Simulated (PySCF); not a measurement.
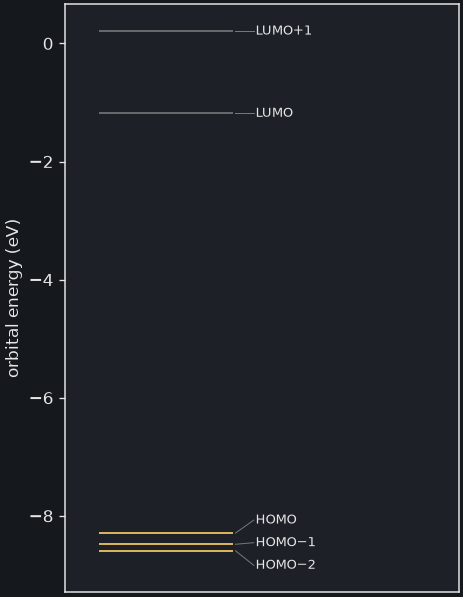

Kohn-Sham orbital energies near the frontier, PBE0/def2-SVPD in PySCF, at a GFN2-xTB geometry (no frequency check), isolated molecule; empty levels in grey, levels within 0.03 eV side by side.

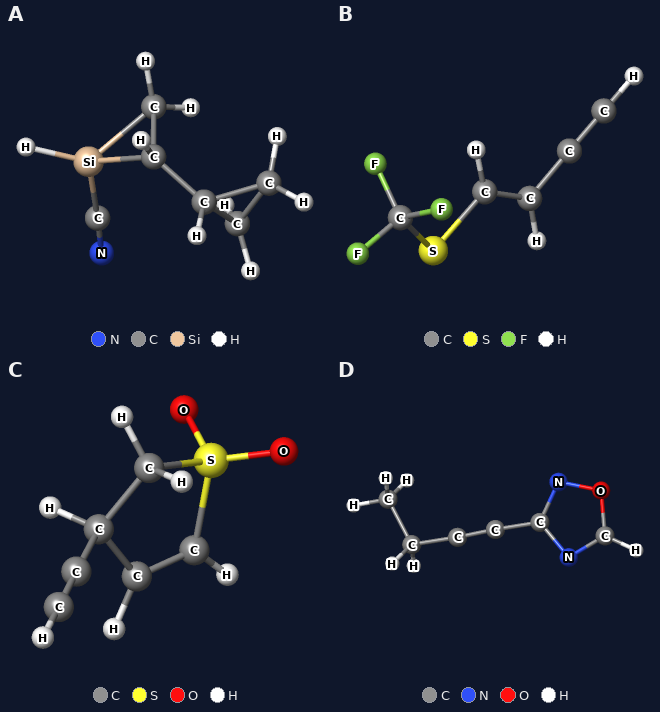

Question: Which molecule has this level scheme? Choose among the lettered structures.

Answer: Structure C, C₆H₆O₂S, SMILES C#C[C@@H]1C=CS(=O)(=O)C1. HOMO −8.29 eV, LUMO −1.18 eV, separation 7.11 eV.

Caveats: the tight-binding geometry is rougher than a DFT one and adds to the error; empty levels above zero depend strongly on the basis.

Run times: 4 timed runs behind this (TDDFT PBE0/def2-SVPD; inputs of 12 to 17 atoms) took 40 to 57 s of wall time each, on one thread of Arm Neoverse V1 or Arm Neoverse V2. The hosts were shared with other jobs, which can slow a run.
